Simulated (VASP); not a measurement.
**Li(111): what the settings do to the work function**

Wanted: the error that each setting leaves in the work function or ionisation potential of Li(111).

Main program and level: VASP 6.6.1; PBEsol; plane waves and PAW (Li), in the first sound run; inputs show where later runs differ.

### 1. Starting point

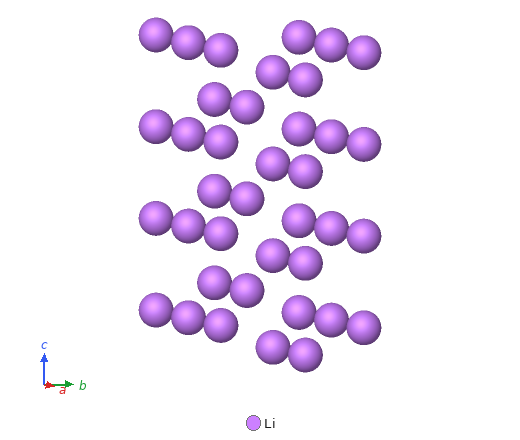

The cell as given, from the side, with the c axis up (lithium purple). 2×1×1 cells are drawn. Some periodic images of atoms are drawn too.

The cell holds 11 atoms: 11 Li. Its edges and angles: a = 4.936 Å, b = 4.936 Å, c = 28.075 Å, α = 90.0°, β = 90.0°, γ = 60.0°. Vacuum lies along c.

As a file:

```
Li
1.0
     4.93561    0.00000    0.00000
     2.46780    4.27436    0.00000
     0.00000    0.00000   28.07476
Li
11
Direct
  0.66667 0.66667 0.32057
  0.00000 0.00000 0.35646
  0.33333 0.33333 0.39234
  0.66667 0.66667 0.42823
  0.00000 0.00000 0.46411
  0.33333 0.33333 0.50000
  0.66667 0.66667 0.53589
  0.00000 0.00000 0.57177
  0.33333 0.33333 0.60766
  0.66667 0.66667 0.64354
  0.00000 0.00000 0.67943
```

### 2. The base run

The base run sets the number that all others are held against.

File INCAR:

```
SYSTEM = Li
PREC = Normal
ENCUT = 350
EDIFF = 1E-06
NELM = 120
ISMEAR = 1
SIGMA = 0.1
LREAL = .FALSE.
ALGO = Normal
GGA = PS
NBANDS = 16
LORBIT = 11
LWAVE = .FALSE.
LCHARG = .FALSE.
KPAR = 4
IDIPOL = 3
LDIPOL = .TRUE.
DIPOL = 0.5 0.5 0.5
LVHAR = .TRUE.
LVACPOTAV = .TRUE.
NEDOS = 1500
```

File POSCAR:

```
Li
1.0
    4.9356053327      0.0000000000      0.0000000000
    2.4678026663      4.2743596012      0.0000000000
    0.0000000000      0.0000000000     28.0747621974
Li
11
Direct
    0.6666666667      0.6666666667      0.3205726174
    0.0000000000      0.0000000000      0.3564580939
    0.3333333333      0.3333333333      0.3923435704
    0.6666666667      0.6666666667      0.4282290470
    0.0000000000      0.0000000000      0.4641145235
    0.3333333333      0.3333333333      0.5000000000
    0.6666666667      0.6666666667      0.5358854765
    0.0000000000      0.0000000000      0.5717709530
    0.3333333333      0.3333333333      0.6076564296
    0.6666666667      0.6666666667      0.6435419061
    0.0000000000      0.0000000000      0.6794273826
```

File KPOINTS:

```
Automatic mesh
0
Gamma
6 6 1
0 0 0
```

Potentials, in the order of the species: Li (PBE family, release 64).

On the command line:

```sh
> mpirun -np 4 vasp_std
```

Log:

```text
[banner, memory and clock lines left out]
running    4 mpi-ranks, on    1 nodes
 distrk:  each k-point on    1 cores,    4 groups
 distr:  one band on    1 cores,    1 groups

 POSCAR found type information on POSCAR Li
 POSCAR found :  1 types and      11 ions
|                                                                             |
|               ----> ADVICE to this user running VASP <----                  |
|                                                                             |
|     You enforced a specific xc type in the INCAR file but a different       |
|     [... a line on the potential file left out ...]
|     I HOPE YOU KNOW WHAT YOU ARE DOING!                                     |
|                                                                             |

 LDA part: xc-table for (Slater+PW92), standard interpolation
 POSCAR, INCAR and KPOINTS ok, starting setup
 FFT: planning ... GRIDC
 FFT: planning ... GRID_SOFT
 FFT: planning ... GRID
 WAVECAR not read
 entering main loop
       N       E                     dE             d eps       ncg     rms          rms(c)
DAV:   1    -0.547706907476E+01   -0.54771E+01   -0.18534E+03   224   0.274E+02
DAV:   2    -0.212873146860E+02   -0.15810E+02   -0.14528E+02   336   0.442E+01
DAV:   3    -0.222195540009E+02   -0.93224E+00   -0.92137E+00   304   0.110E+01
DAV:   4    -0.222647771537E+02   -0.45223E-01   -0.45217E-01   368   0.274E+00
DAV:   5    -0.222662479406E+02   -0.14708E-02   -0.14708E-02   336   0.420E-01    0.222E+00
DAV:   6    -0.204120905495E+02    0.18542E+01   -0.52662E+00   240   0.439E+00    0.131E+00
DAV:   7    -0.201929652663E+02    0.21913E+00   -0.91834E-01   304   0.205E+00    0.696E-01
DAV:   8    -0.200233244708E+02    0.16964E+00   -0.31171E-01   312   0.131E+00    0.316E-01
DAV:   9    -0.200220156403E+02    0.13088E-02   -0.76282E-02   272   0.694E-01    0.161E-01
DAV:  10    -0.200084282363E+02    0.13587E-01   -0.49193E-02   312   0.466E-01    0.119E-01
DAV:  11    -0.200129114025E+02   -0.44832E-02   -0.68194E-03   264   0.194E-01    0.451E-02
DAV:  12    -0.200155636933E+02   -0.26523E-02   -0.24797E-03   272   0.119E-01    0.300E-02
DAV:  13    -0.200175545344E+02   -0.19908E-02   -0.13245E-03   256   0.798E-02    0.191E-02
DAV:  14    -0.200181261423E+02   -0.57161E-03   -0.44411E-04   288   0.528E-02    0.899E-03
DAV:  15    -0.200186537670E+02   -0.52762E-03   -0.21098E-04   224   0.355E-02    0.366E-03
DAV:  16    -0.200187041854E+02   -0.50418E-04   -0.18423E-05   272   0.133E-02    0.247E-03
DAV:  17    -0.200187366351E+02   -0.32450E-04   -0.14194E-05   264   0.840E-03    0.792E-04
DAV:  18    -0.200187410020E+02   -0.43669E-05   -0.10254E-06   304   0.287E-03    0.704E-04
DAV:  19    -0.200187644585E+02   -0.23456E-04   -0.19828E-06   264   0.255E-03    0.338E-04
DAV:  20    -0.200187697059E+02   -0.52474E-05   -0.34705E-07   272   0.118E-03    0.196E-04
DAV:  21    -0.200187751343E+02   -0.54284E-05   -0.51080E-07   208   0.102E-03    0.432E-05
DAV:  22    -0.200187753589E+02   -0.22456E-06   -0.10665E-08   280   0.317E-04
|                                                                             |
|           W    W    AA    RRRRR   N    N  II  N    N   GGGG   !!!           |
|           W    W   A  A   R    R  NN   N  II  NN   N  G    G  !!!           |
|           W    W  A    A  R    R  N N  N  II  N N  N  G       !!!           |
|           W WW W  AAAAAA  RRRRR   N  N N  II  N  N N  G  GGG   !            |
|           WW  WW  A    A  R   R   N   NN  II  N   NN  G    G                |
|           W    W  A    A  R    R  N    N  II  N    N   GGGG   !!!           |
|                                                                             |
|     Did not find any points to average over, which means that no vacuum     |
|     field-free region was found. Please increase the size of  your cell     |
|     in the dimension of the dipole correction to obtain accurate            |
|     workfunction values.                                                    |
|                                                                             |

   1 F= -.20018775E+02 E0= -.20018471E+02  d E =-.911877E-03
```

It took 11 s on 4 MPI ranks of Intel Xeon 6975P-C (Granite Rapids), shared host; peak memory 1 GiB; 43 s of CPU time.

The logs omit lines about the potential files and the build; timing stands in the text.

OUTCAR, selected parts (step 2):

```text
ion  position               nearest neighbor table
   1  0.667  0.667  0.321-   2 3.02   2 3.02   2 3.02   4 3.02
   2  0.000  0.000  0.356-   1 3.02   3 3.02   1 3.02   3 3.02   1 3.02   3 3.02   5 3.02
   3  0.333  0.333  0.392-   2 3.02   2 3.02   2 3.02   4 3.02   4 3.02   6 3.02   4 3.02
   4  0.667  0.667  0.428-   7 3.02   5 3.02   5 3.02   5 3.02   3 3.02   3 3.02   1 3.02   3 3.02

  LATTYP: Found a hexagonal cell.
 ALAT       =     4.9356053327
 C/A-ratio  =     5.6882105243

 Subroutine GETGRP returns: Found 12 space group operations
 (whereof  6 operations were pure point group operations)

The static configuration has the point symmetry C_3v.
 The point group associated with its full space group is D_3d.

 Found      7 irreducible k-points:

   k-points           NKPTS =      7   k-points in BZ     NKDIM =      7   number of bands    NBANDS=     16

   dimension x,y,z NGX =    24 NGY =   24 NGZ =  128
   dimension x,y,z NGXF=    48 NGYF=   48 NGZF=  256

   ENCUT  =  350.0 eV  25.72 Ry    5.07 a.u.   7.53  7.53 42.83*2*pi/ulx,y,z

   NELECT =      11.0000    total number of electrons

 k-points in reciprocal lattice and weights: Automatic mesh
   0.00000000  0.00000000  0.00000000       0.028
   0.16666667  0.00000000  0.00000000       0.167
   0.33333333  0.00000000  0.00000000       0.167
   0.50000000  0.00000000  0.00000000       0.083
   0.33333333  0.16666667  0.00000000       0.167
   0.50000000  0.16666667  0.00000000       0.333
  -0.33333333  0.33333333  0.00000000       0.056

 dipolmoment           0.000000      0.000000      0.000000 electrons x Angstroem

 average (electrostatic) potential at core
       1 -33.3029       2 -32.5980       3 -32.2551       4 -32.1430       5 -32.1923
       6 -32.1874       7 -32.1923       8 -32.1430       9 -32.2551      10 -32.5980
      11 -33.3029

 E-fermi :  -1.4449

 k-point     1 :       0.0000    0.0000    0.0000
  band No.  band energies     occupation
      1      -4.8590      2.00000
      2      -4.3712      2.00000
      3      -3.5552      2.00000
      4      -2.5552      2.00000
      5      -1.5358      2.02590
      6      -0.4456     -0.00000
      7       0.6681      0.00000
      8       0.9109      0.00000
      9       0.9109      0.00000
     10       0.9927      0.00000
    ...

 k-point     2 :       0.1667    0.0000    0.0000
  band No.  band energies     occupation
      1      -4.6856      2.00000
      2      -4.1967      2.00000
      3      -3.3787      2.00000
      4      -2.3761      2.00000
      5      -1.3654      0.02280
      6      -0.5949     -0.00000
      7      -0.3616     -0.00000
      8      -0.1617     -0.00000
      9      -0.0163     -0.00000
    ...

 k-point     3 :       0.3333    0.0000    0.0000
  band No.  band energies     occupation
    ...
      2      -3.6732      2.00000
      3      -2.8522      2.00000
      4      -2.0931      2.00000
      5      -1.8523      2.00000
      6      -1.5921      2.05776
      7      -1.0182     -0.00000
      8      -0.8326     -0.00000
      9      -0.5960     -0.00000
     10      -0.2304     -0.00000
     11       0.1999     -0.00000
    ...

  Total       -1.2504381     -1.2504381     -1.2203617      0.0000000      0.0000000      0.0000000
  in kB       -3.3825576     -3.3825576     -3.3011980      0.0000000      0.0000000      0.0000000
  external PRESSURE =      -3.3554377 kB  Pullay stress =       0.0000000 kB

  energy-cutoff  :      350.00
  volume of cell :      592.28
      direct lattice vectors                 reciprocal lattice vectors
     4.935605333  0.000000000  0.000000000     0.202609393 -0.116976588  0.000000000
     2.467802666  4.274359601  0.000000000     0.000000000  0.233953175  0.000000000
     0.000000000  0.000000000 28.074762197     0.000000000  0.000000000  0.035619180

 POSITION                                       TOTAL-FORCE (eV/Angst)
 -----------------------------------------------------------------------------------
      4.93561      2.84957      9.00000        -0.000000      0.000000      0.044791
      0.00000      0.00000     10.00748         0.000000      0.000000      0.206531
      2.46780      1.42479     11.01495         0.000000      0.000000     -0.093788
      4.93561      2.84957     12.02243         0.000000      0.000000     -0.087503
      0.00000      0.00000     13.02990         0.000000      0.000000      0.010298
      2.46780      1.42479     14.03738         0.000000      0.000000      0.000000
      4.93561      2.84957     15.04486         0.000000      0.000000     -0.010298
      0.00000      0.00000     16.05233         0.000000     -0.000000      0.087503
      2.46780      1.42479     17.05981         0.000000      0.000000      0.093788
      4.93561      2.84957     18.06729        -0.000000     -0.000000     -0.206531
      0.00000      0.00000     19.07476         0.000000      0.000000     -0.044791
 -----------------------------------------------------------------------------------
    total drift:                                0.000000      0.000000      0.000000

  FREE ENERGIE OF THE ION-ELECTRON SYSTEM (eV)
  ---------------------------------------------------
  free  energy   TOTEN  =       -20.0187753589 eV

  energy  without entropy=      -20.0178634820  energy(sigma->0) =      -20.01847140

 vacuum level on the upper side and lower side of the slab         1.333         1.333

 total charge
# of ion       s       p       d       tot
------------------------------------------
    1        0.106   0.051   0.000   0.157
    2        0.115   0.079   0.000   0.194
    3        0.106   0.092   0.000   0.198
    4        0.109   0.097   0.000   0.206
    5        0.109   0.095   0.000   0.204
    6        0.108   0.097   0.000   0.205
    7        0.109   0.095   0.000   0.204
    8        0.109   0.097   0.000   0.206
    9        0.106   0.092   0.000   0.198
   10        0.115   0.079   0.000   0.194
   11        0.106   0.051   0.000   0.157
--------------------------------------------------
tot          1.198   0.924   0.000   2.122

[... 3 further parts left out ...]
```

This run has no spin polarisation. Its electron count is odd, so without a moment it is a metal by construction. The PAW data sets were made with PBE, which is usual practice but a small mismatch for other functionals.

This step gave:

```
electronic cycles                          : 22
electrons                                  : 11
free energy (TOTEN)                        : -20.02 eV
energy at zero smearing                    : -20.02 eV
Fermi energy                               : -1.445 eV
metallic                                   : yes
dipole moment                              : 0, 0, 0 e·Å
vacuum levels                              : 1.333, 1.333 eV
work functions of the upper and lower face : 2.778, 2.778 eV
highest filled level below the vacuum      : 2.778 eV
```

Zero at the Fermi level. Planar average of the electrostatic potential against height:

```
height (Å)  planar average of the electrostatic potential (eV)
         0                                                2.78
         2                                                2.78
         4                                                2.78
         6                                                2.75
         8                                                1.84
        10                                              -0.645
        12                                              -0.444
        14                                              -0.465
        16                                              -0.441
        18                                              -0.618
        20                                                1.71
        22                                                2.75
        24                                                2.78
        26                                                2.78
```

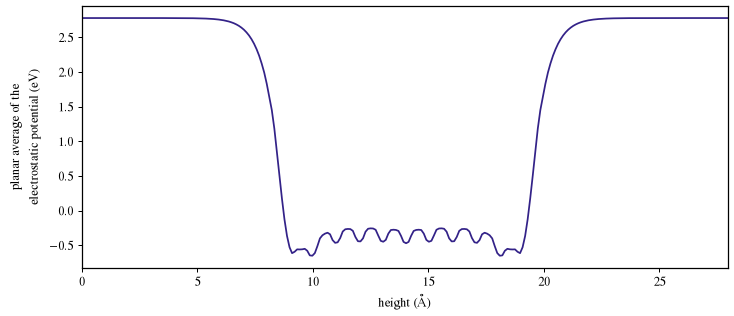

Planar average of the electrostatic potential, plotted against height.

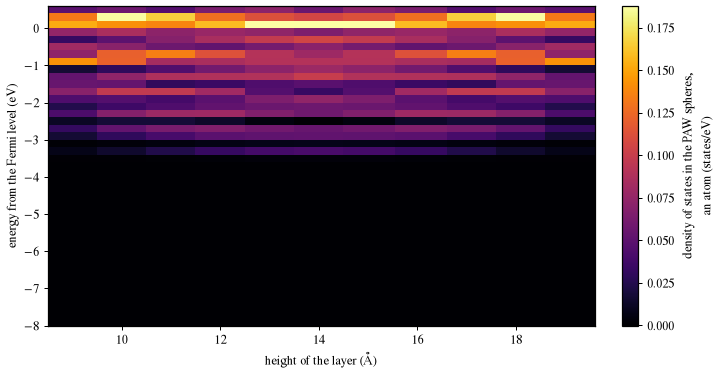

Density of states in the PAW spheres, an atom over height of the layer and energy from the Fermi level.

Force by atom:

```
atom  x (eV/Å)  y (eV/Å)  z (eV/Å)   size
 Li1     0.000     0.000     0.045  0.045
 Li2     0.000     0.000     0.207  0.207
 Li3     0.000     0.000    -0.094  0.094
 Li4     0.000     0.000    -0.088  0.088
 Li5     0.000     0.000     0.010  0.010
 Li6     0.000     0.000     0.000  0.000
 Li7     0.000     0.000    -0.010  0.010
 Li8     0.000     0.000     0.088  0.088
 Li9     0.000     0.000     0.094  0.094
Li10     0.000     0.000    -0.207  0.207
Li11     0.000     0.000    -0.045  0.045
```

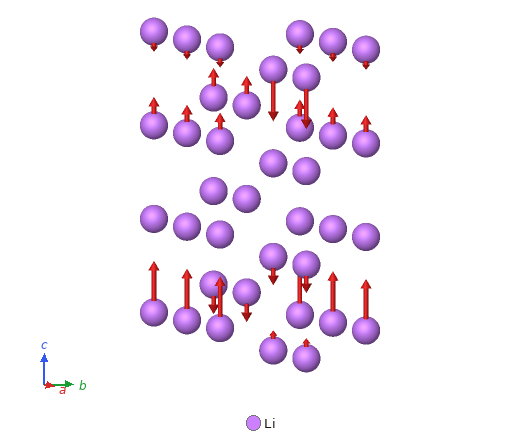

Force as arrows, the longest 0.207 eV/Å. 2×1×1 cells are drawn. Some periodic images of atoms are drawn too.

The highest filled level lies 2.78 eV below the vacuum at the upper face.

The map of layer states is cut here 0.5 eV above the Fermi level, so it leaves out the states above that.

(Part 1 of 5 ends here.)

[Lines on the potential files, build, host, timing and source positions are cut from VASP's logs without a mark.]

[Logs are printed without paths, hosts, clocks, repeated set-up lines and the standing remarks that a program may print on its own settings, such as how far it seeks lower states.]

[Hosts, paths, dates, database ids (printed as entryN), source tags and the programs' standing remarks are cut or masked in the printed files.]

[Runs that stopped without an error message from VASP are left out.]

[In band tables of VASP the shares of atoms and orbitals are scaled to a sum of 1 inside the atoms' spheres.]
